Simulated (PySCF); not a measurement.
## NMR shielding calculation, with input and output: C7H5N

- system: C7H5N (benzonitrile)
- method: GIAO PBE0/def2-SVP NMR shielding, non-relativistic, IEF-PCM acetone (PySCF 2.14.0)

The geometry comes from this level: GFN2-xTB. It belongs to a series of runs on one base structure; here: solvent acetone; PBE0/def2-SVP; conv 1e-11. Figures and captions count atoms from 1; the log counts them from 0 in places.

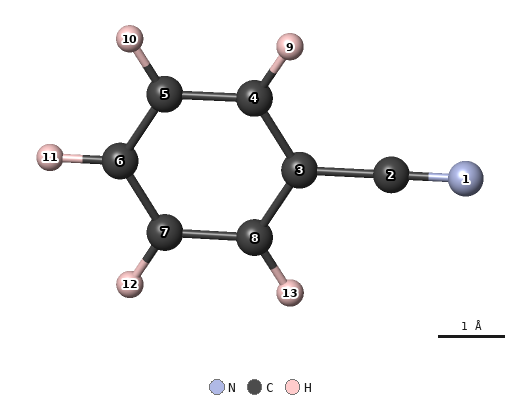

The structure as given in the input (ball-and-stick view, seen at a tilt; atoms are numbered from 1 in the order of the input). Bond lengths as drawn: C–C 1.38 to 1.41 Å, C–H 1.08 Å and C–N 1.15 Å.

## Input
```
{"job": {"kind": "nmr", "xc": "PBE0", "basis": "def2-SVP", "solvent": "acetone", "pop": false, "scf": {"conv": 1e-11}}, "charge": 0, "multiplicity": 1}
N      3.560143     0.626991     0.034732
C      2.430993     0.429019     0.024011
C      1.038044     0.183621     0.009784
C      0.143093     1.249965     0.100803
C     -1.216135     1.002352     0.085713
C     -1.686559    -0.297390    -0.020972
C     -0.797412    -1.357332    -0.110558
C      0.564424    -1.124549    -0.093950
H      0.520648     2.258611     0.181819
H     -1.911349     1.825464     0.158309
H     -2.749704    -0.484974    -0.034228
H     -1.166963    -2.368665    -0.192626
H      1.266388    -1.942627    -0.160566
```

The first line tells a small driver script what to run in PySCF; the rest is the geometry in Å.

Run on 1 CPU thread, shared host.

Launch command:
```bash
OMP_NUM_THREADS=1 python <driver script> task.json out
```

## Output
```
final grid: 116312 points
cycle   1  E = -323.8368372036  dE =  1.377e+00  |g| = 4.000e-01  |ddm| = 4.830e+00
cycle   2  E = -323.7565907150  dE =  8.025e-02  |g| = 7.309e-01  |ddm| = 1.020e+00
cycle   3  E = -323.8752389810  dE = -1.186e-01  |g| = 9.156e-02  |ddm| = 6.046e-01
cycle   4  E = -323.8772915725  dE = -2.053e-03  |g| = 2.792e-02  |ddm| = 1.260e-01
cycle   5  E = -323.8774771307  dE = -1.856e-04  |g| = 7.161e-03  |ddm| = 4.374e-02
cycle   6  E = -323.8774910960  dE = -1.397e-05  |g| = 1.367e-03  |ddm| = 1.038e-02
cycle   7  E = -323.8774915181  dE = -4.221e-07  |g| = 4.872e-04  |ddm| = 1.959e-03
cycle   8  E = -323.8774915749  dE = -5.678e-08  |g| = 1.095e-04  |ddm| = 5.626e-04
cycle   9  E = -323.8774915773  dE = -2.439e-09  |g| = 5.008e-05  |ddm| = 1.624e-04
cycle  10  E = -323.8774915780  dE = -7.011e-10  |g| = 5.925e-06  |ddm| = 5.865e-05
cycle  11  E = -323.8774915780  dE = -1.160e-11  |g| = 1.291e-06  |ddm| = 1.148e-05
cycle  12  E = -323.8774915780  dE = -1.137e-12  |g| = 8.335e-07  |ddm| = 2.066e-06
converged SCF energy = -323.8774915780

GIAO shielding tensors (ppm)
atom      isotropic    diamagn.    paramagn.     s11        s22        s33       span
  0 N        1.308     328.245    -326.938   -133.491   -109.475    246.889    380.380
  1 C       79.313     271.628    -192.315    -33.402    -16.755    288.095    321.497
  2 C       86.848     262.806    -175.958     -8.001     84.662    183.883    191.884
  3 C       62.669     248.660    -185.991    -39.584     38.939    188.652    228.235
  4 C       68.315     250.103    -181.788    -33.290     43.943    194.292    227.583
  5 C       63.344     250.697    -187.353    -40.052     36.746    193.338    233.390
  6 C       68.315     250.108    -181.793    -33.295     43.948    194.291    227.585
  7 C       62.626     248.665    -186.039    -39.671     38.943    188.606    228.278
  8 H       23.752      31.506      -7.754     20.371     22.886     28.001      7.630
  9 H       23.979      30.139      -6.160     20.646     24.140     27.151      6.505
 10 H       23.856      30.005      -6.149     20.764     23.705     27.101      6.337
 11 H       23.979      30.142      -6.163     20.647     24.139     27.151      6.504
 12 H       23.751      31.513      -7.762     20.369     22.880     28.003      7.634
```

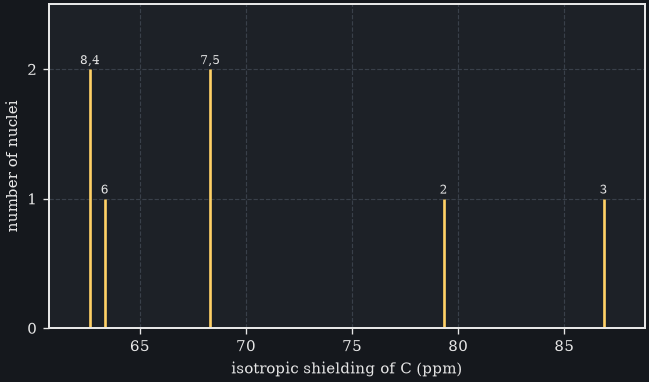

Isotropic shieldings of the carbon nuclei in this fixed geometry, labelled by atom number; shielding grows to the right, so chemical shift grows to the left. The least shielded is C8 (62.6 ppm), the most shielded C3 (86.8 ppm).

## Results in brief

- outcome: converged
- total energy: −323.877492 hartree
- HOMO: −7.70 eV
- LUMO: −1.39 eV
- dipole moment: 5.69 D
- isotropic shielding, N: 1.3 ppm
- isotropic shielding, C: 62.6 to 86.8 ppm
- isotropic shielding, H: 23.8 to 24.0 ppm
- wall time: 15 s
- peak memory: 0.99 GiB

## Remarks

Settings chosen away from the usual ones: solvent acetone; PBE0/def2-SVP; conv 1e-11.

Hardware: one thread of Arm Neoverse V2. The machine was shared with other jobs.
